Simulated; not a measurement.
Band-structure calculation of Li₃Lu

- system: Li₃Lu (Fm-3m, 4 atoms in the cell)
- method: DFT PBE, scalar-relativistic, plane waves, PAW, no spin polarisation

The structure was made by a generator, so it may or may not be a known phase. Figures and captions count atoms from 1; the log counts them from 0 in places.

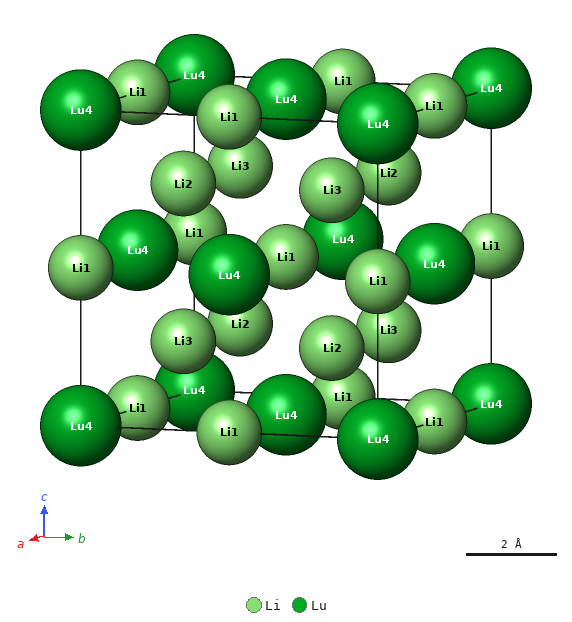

*The structure (spheres-only view of the cell 4 times as large as that of the calculation, set on its symmetry axes, seen slightly off an axis; atoms are numbered from 1 in the order of the input). An atom can appear more than once, as a periodic image.*

Input file:
```yaml
crystal:
  lattice:
    - [0.0, 3.5531177555, 3.5531177555]
    - [3.5531177555, 0.0, 3.5531177555]
    - [3.5531177555, 3.5531177555, 0.0]
  atoms:
    - { symbol: Li, position: [0.5, 0.5, 0.5] }
    - { symbol: Li, position: [0.25, 0.25, 0.25] }
    - { symbol: Li, position: [0.75, 0.75, 0.75] }
    - { symbol: Lu, position: [0.0, 0.0, 0.0] }
basis:
  ecutwfc: 420
kpoints:
  mp_grid: { grid: [12, 12, 12] }
  band_path:
    path:
      - [[0.0, 0.0, 0.0], [0.5, 0.0, 0.5], [0.625, 0.25, 0.625]]
      - [[0.375, 0.375, 0.75], [0.0, 0.0, 0.0], [0.5, 0.5, 0.5], [0.5, 0.25, 0.75], [0.5, 0.0, 0.5]]
    npoints: 14
hamiltonian:
  xc: pbe
scf:
  occupations: { method: gaussian, width: 0.1 }
  n_extra_bands: 10
output:
  forces: true
  stress: true
  eigenvalues: true
  populations: true
  dos: { projected: true, de: 0.02, nscf_kmesh: { grid: [15, 15, 15] } }
  bader: true
  write_density: true
  write_potential: true
  elf: true
  volumetric_format: npy
```

Run on 1 thread of Arm Neoverse N1, 54 GiB of memory available, shared host.

Launched with:
```bash
dft run input.yaml --threads 1 --pin off --max-ram 2560MiB --backend cpu --events-out ev --progress --plain --runs-dir out
```

Log:
```
Lu: projections on atomic orbitals take those of the free atom [Kr 4d10] 4f14 5s2 5p6 5d1 6s2, of charge +0.00 (hamiltonian.pseudopotentials.projection_atoms); the dataset's partial waves leave at most 5.1e-5 of an orbital's norm unspanned inside its sphere
scf.n_extra_bands = 10 over 17 filled bands (N_el = 34.0): the run solves 27 bands
Engine: dft, aarch64-unknown-linux-gnu
Pseudopotentials: kind: paw
Pseudopotential: Li, paw, valence charge 3, recommended cutoff 420 eV (normal), Li.paw
Pseudopotential: Lu, paw, valence charge 25, recommended cutoff 420 eV (normal), Lu.paw
Functional definition: PBE
  parameter kappa = 0.804
  parameter beta = 0.06672455060314922
  exchange = pbe_x(kappa = kappa, mu = beta*pi^2/3)
  correlation = pbe_c(beta = beta)
Crystal: 4 atoms, lattice volume = 89.714 Å³
Basis set: ecut = 420 eV, 1807 PW (Γ), exchange–correlation on 72×72×72 points (8 copies of the dense FFT grid, shifted against one another)
Bands: 27, of which v1, the nominal top of the filled ones, is band 17 counted from 1 (16 counted from 0)
Symmetry: 48 space group operations
Space group: Fm-3m (ITA 225), of the structure as read, at distance tolerance 4.5e-5 Å
k-points: 72 of 1728
Non-local potential: Li, projectors of the file, l = 0: 3, l = 1: 2, l = 2: 1
Non-local potential: Lu, projectors of the file, l = 0: 3, l = 1: 2, l = 2: 2, l = 3: 3
PAW form: soft (Blöchl's): semilocal exchange-correlation on the pseudo side does not see the compensation charge
PAW one-centre angular grid: Li, 110 points (default); XC on 64 Gauss nodes
PAW one-centre angular grid: Lu, 590 points (default); XC on 64 Gauss nodes
Initial density: superposition of atomic densities (neutral atoms: chi_scale 0, normalization atom), corrected by the library's trained network
Initial wavefunctions: pseudopotential atomic-orbital guess
Functional: x = pbe(κ = 0.804, μ = 0.2195149727645171), c = pbe(β = 0.06672455060314922)
SCF iter   1: F=—  HF=-15345.539761 eV  |F-HF|=—  |Δ(HF+E_count)|=         —  Δρ=1.48e-3  dr2=1.70e-3  ethr=1.77e-3  ⟨swp⟩=6.5  Hψ=9770  notcnv=0  defer=1
preconditioner: auto → Kerker (q_TF=auto, 2.321 Å⁻¹)  [metal: Δε(μ)=0.017 eV  Ē_g=8.458 eV  σ=0.100 eV  W_gap=0.10  n_scr=14 (ndim 8)  ℏωp=17.5 eV  f_vac=0.000  D(μ)=3.82/eV (n_scr^D=26)]
SCF iter   2: F=—  HF=-15345.537826 eV  |F-HF|=—  |Δ(HF+E_count)|=   1.94e-3  Δρ=8.78e-4  dr2=1.32e-3  ethr=5.00e-6  ⟨swp⟩=3.1  Hψ=4902  notcnv=0  defer=7
SCF iter   3: F=—  HF=-15345.536082 eV  |F-HF|=—  |Δ(HF+E_count)|=   1.74e-3  Δρ=5.98e-4  dr2=5.47e-4  ethr=3.88e-6  ⟨swp⟩=2.8  Hψ=3500  notcnv=0  defer=7
SCF iter   4: F=—  HF=-15345.535894 eV  |F-HF|=—  |Δ(HF+E_count)|=   1.88e-4  Δρ=2.20e-4  dr2=5.67e-5  ethr=1.61e-6  ⟨swp⟩=2.3  Hψ=2997  notcnv=0  defer=7
SCF iter   5: F=—  HF=-15345.535857 eV  |F-HF|=—  |Δ(HF+E_count)|=   3.64e-5  Δρ=8.64e-5  dr2=1.09e-5  ethr=1.67e-7  ⟨swp⟩=2.2  Hψ=2905  notcnv=0  defer=7
SCF iter   6: F=—  HF=-15345.535816 eV  |F-HF|=—  |Δ(HF+E_count)|=   4.16e-5  Δρ=2.94e-5  dr2=6.58e-7  ethr=3.21e-8  ⟨swp⟩=3.0  Hψ=3635  notcnv=0  defer=7
SCF iter   7: F=—  HF=-15345.535824 eV  |F-HF|=—  |Δ(HF+E_count)|=   8.83e-6  Δρ=8.37e-6  dr2=7.21e-8  ethr=2.94e-10  ⟨swp⟩=14.0  Hψ=18568  notcnv=0
SCF iter   8: F=—  HF=-15345.535824 eV  |F-HF|=—  |Δ(HF+E_count)|=   3.59e-8  Δρ=2.25e-6  dr2=8.94e-9  ethr=2.12e-10  ⟨swp⟩=10.6  Hψ=12317  notcnv=0
SCF iter   9: F=-15345.535824 eV  HF=-15345.535824 eV  |F-HF|=4.19e-8  |Δ(HF+E_count)|=   3.84e-8  Δρ=9.97e-7  dr2=5.57e-10  ethr=2.63e-11  ⟨swp⟩=9.8  Hψ=11835  notcnv=0
SCF 1 converged in 9 iterations: F = -15345.535824 eV  dr2 = 5.57e-10
  greatest PAW one-centre occupation: 1.000 electrons in one spin orbital (limit 2), on the Li atom at site 2 (counted from 0), in its partial waves of l = 0
```

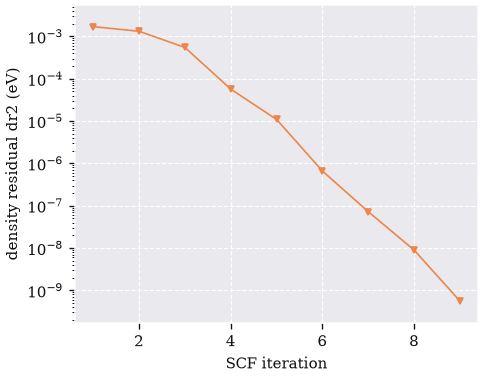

*Convergence of the self-consistent field: density residual dr2 against the SCF iteration.*

The residual falls at every step.

```
NSCF: frozen V_eff on 86 k-points
NSCF: frozen V_eff on 120 k-points
SCF converged after 9 iterations
Free energy (F): -15345.535824 eV
Harris-Foulkes:  -15345.535824 eV  (|F-HF|=4.19e-8)
Internal energy: -15345.516545 eV  (E = F + TS)
E sigma→0 (E₀):  -15345.526185 eV
Entropy (-TS):   -0.019279 eV (-4.820 meV/atom)
Fermi energy:    5.115453 eV
--- Per-component energies (eV) ---
  E_band       = -476.405964
  E_kinetic    = 477.863946
  E_local      = -8808.332766  (includes V_loc(G=0)·N_el)
  E_nonlocal   = 478.243854
  E_hartree    = 3677.606567
  E_xc         = -246.319624
  E_vxc        = -294.360162  (∫ρ·V_xc dr)
  E_paw        = -7437.394615  (= ΣΔE_a)
  E_vpaw       = 314.965103  (= ΣTr[D̂ρ^β])
  E_aug_tail   = 0.000098  (compensation charges beyond the density's cutoff)
  E_ewald      = -3487.184005
  E_smearing   = -0.019279  (= −TS)
  E_closure    = -0.000000  (closes the sum)
  Σ components = -15345.535824   (vs F -15345.535824, Δ=0.00e0)
--- Forces (eV/Å), atoms counted from 1 ---
  atom   1  Li     0.00000000    -0.00000000     0.00000000
  atom   2  Li    -0.00000000     0.00000000     0.00000000
  atom   3  Li    -0.00000000    -0.00000000     0.00000000
  atom   4  Lu     0.00000000    -0.00000000     0.00000000
  max |Σ_I F_I| component: 1.50e-17 eV/Å
--- Stress (GPa, compression-positive) ---
        0.002461      -0.000000       0.000000
       -0.000000       0.002461      -0.000000
       -0.000000       0.000000       0.002461
  P = ⅓ Tr σ = 0.0025 GPa (0.025 kbar)
--- Band table (eV; the first three rows and the last of 72) ---
  k-point 0: bands = ["-52.1990", "-40.7987", "-40.7951", "-40.6551", "-22.8258", "-22.8258", "-22.8258", "-0.9032", "-0.8991", "-0.8991", "-0.8991", "-0.8944", "-0.8944", "-0.8944", "0.6525", "5.2968", "5.2968", "5.2968", "6.8399", "6.8399", "8.7206", "8.7206", "8.7206", "10.9631", "10.9631", "10.9631", "12.0113"]
  k-point 1: bands = ["-52.1990", "-40.7986", "-40.7951", "-40.6551", "-22.8261", "-22.8259", "-22.8259", "-0.9031", "-0.8990", "-0.8989", "-0.8989", "-0.8947", "-0.8947", "-0.8943", "0.7112", "5.2159", "5.3210", "5.3210", "6.7394", "6.7394", "8.6023", "8.8888", "8.8888", "10.6414", "10.8371", "10.8371", "12.0832"]
  k-point 2: bands = ["-52.1990", "-40.7984", "-40.7953", "-40.6552", "-22.8271", "-22.8261", "-22.8261", "-0.9028", "-0.8989", "-0.8983", "-0.8983", "-0.8955", "-0.8955", "-0.8943", "0.8850", "4.9820", "5.3703", "5.3703", "6.5697", "6.5697", "8.2012", "9.2011", "9.2011", "10.3405", "10.6045", "10.6045", "12.3071"]
  k-point 71: bands = ["-52.1989", "-40.7967", "-40.7967", "-40.6555", "-22.8295", "-22.8295", "-22.8283", "-0.9010", "-0.8987", "-0.8986", "-0.8986", "-0.8960", "-0.8960", "-0.8960", "3.2333", "3.8575", "4.2829", "4.2829", "6.7563", "6.7563", "6.9264", "7.3436", "8.3118", "11.6087", "12.2705", "12.4495", "12.4495"]
--- Löwdin populations: 4 sites ---
  site symbol       q [e]
     0     Li      2.7470
     1     Li      2.8693
     2     Li      2.8693
     3     Lu     25.0636
  spilling = 0.013259 (of n_electrons = 34.000000)
--- Bader charges: 4 sites ---
  site symbol  charge [e]  shift [e]
     0     Li      0.8148     0.0001
     1     Li      0.7880     0.0005
     2     Li      0.7880     0.0005
     3     Lu     -2.3909     0.0010
  estimated error of the sums over rays = 1.2e-4 e
```

File bader_charges.tsv:
```
# site	symbol	x_ang	y_ang	z_ang	partial_charge_e	electrons	volume_ang3	relative_density_drop	shared_charge_e	partial_wave_shift_e
# quadrature_error_electrons = 1.2e-4
0	Li	3.5531	3.5531	3.5531	0.81483	2.18517	4.72	-	0.81483	0.00011
1	Li	1.7766	1.7766	1.7766	0.78802	2.21198	4.59	-	0.78802	0.00046
2	Li	5.3297	5.3297	5.3297	0.78802	2.21198	4.59	-	0.78802	0.00046
3	Lu	0.0000	0.0000	0.0000	-2.39086	73.39086	75.82	-	-2.39086	0.00104
```

File populations.tsv:
```
# site	symbol	l	j	q
# orbitals = lowdin
# n_electrons = 34.000000
# spilling = 0.013259
# projection_atom_Lu: [Kr 4d10] 4f14 5s2 5p6 5d1 6s2
0	Li	0_1S	-	1.965934
0	Li	0_2S	-	0.781112
1	Li	0_1S	-	1.953607
1	Li	0_2S	-	0.915648
2	Li	0_1S	-	1.953607
2	Li	0_2S	-	0.915648
3	Lu	0_5S	-	1.986959
3	Lu	0_6S	-	1.086549
3	Lu	1_5P	-	5.993849
3	Lu	2_5D	-	1.997432
3	Lu	3_4F	-	13.998847
```

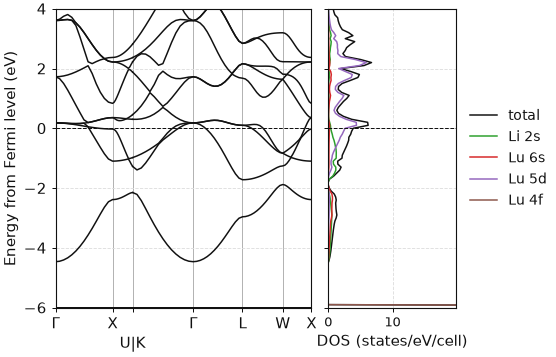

*Band structure along Γ–X–U|K–Γ–L–W–X and density of states (projected on Löwdin-orthogonalised atomic shells), with energies from the Fermi level.*

Bands cross the Fermi level: a metal at this level of theory.

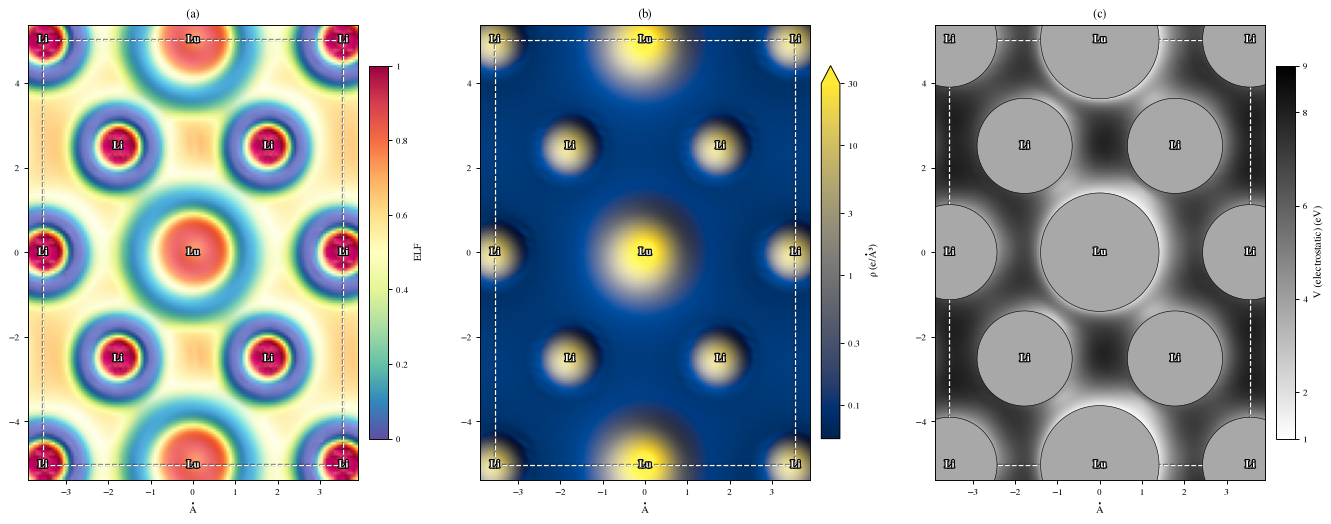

*(a) ELF; (b) valence electron density; (c) electrostatic potential (local pseudopotential plus Hartree) felt by an electron on the (011) plane of the conventional cell. Grey discs, where drawn, cover atomic cores.*

The section cuts through Li and Lu sites. Li–Li (3.08 Å): ρ at the midpoint is about 0.06 e/Å³; the ELF is about 0.55 at the midpoint; no shared electron pair. Li–Lu (3.08 Å): the density is about 0.1 e/Å³ at the midpoint, with its minimum of 0.07 e/Å³ about 1.0 Å from Li; the ELF is about 0.15 at the midpoint; no shared electron pair. Away from the nuclei the density in this plane falls to 0.05 e/Å³ at its lowest. The strong features right at Li and Lu lie inside the PAW spheres (semicore, d or f shells) and say nothing about bonding. Outside the cores the potential energy rises away from the atoms and is highest about 1.8 Å from the nearest atoms; outside the discs it spans about 6 eV, and its zero is arbitrary. The fields are those of the smooth PAW valence density.

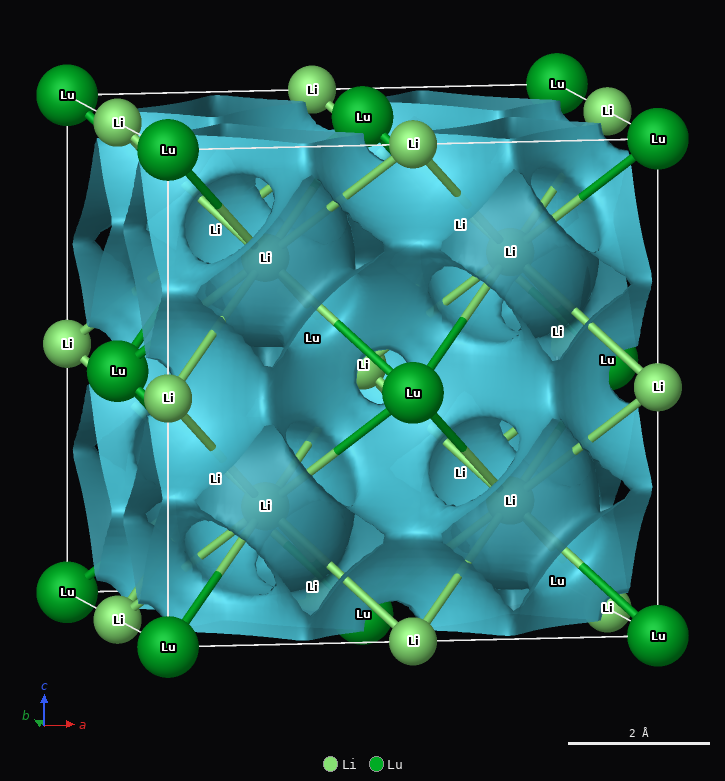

*Isosurface of the electron localisation function at 0.5 (cyan), seen slightly off an axis. Only the valence region is drawn (cores and ρ < 0.01 e/Å³ removed). Sticks mark near contacts. The outline is the cell set on symmetry axes.*

Values along the shortest contacts: Li–Li (3.08 Å): the ELF is about 0.55 at the midpoint; no shared electron pair. Li–Lu (3.08 Å): the ELF is about 0.15 at the midpoint (no localised pair between them).

Key numbers:

| quantity | value |
| --- | --- |
| outcome | converged |
| space group (tolerance 0.01 Å) | Fm-3m (225) |
| electrons treated | 34 |
| free energy | −15345.5358 eV |
| Fermi energy | 5.115 eV |
| gap on the k-point mesh | none (metallic) |
| pressure | 0.00 GPa |
| largest force (length of the vector) | under 0.001 eV/Å |
| wall time | 94 s |
| peak memory | 0.46 GiB |
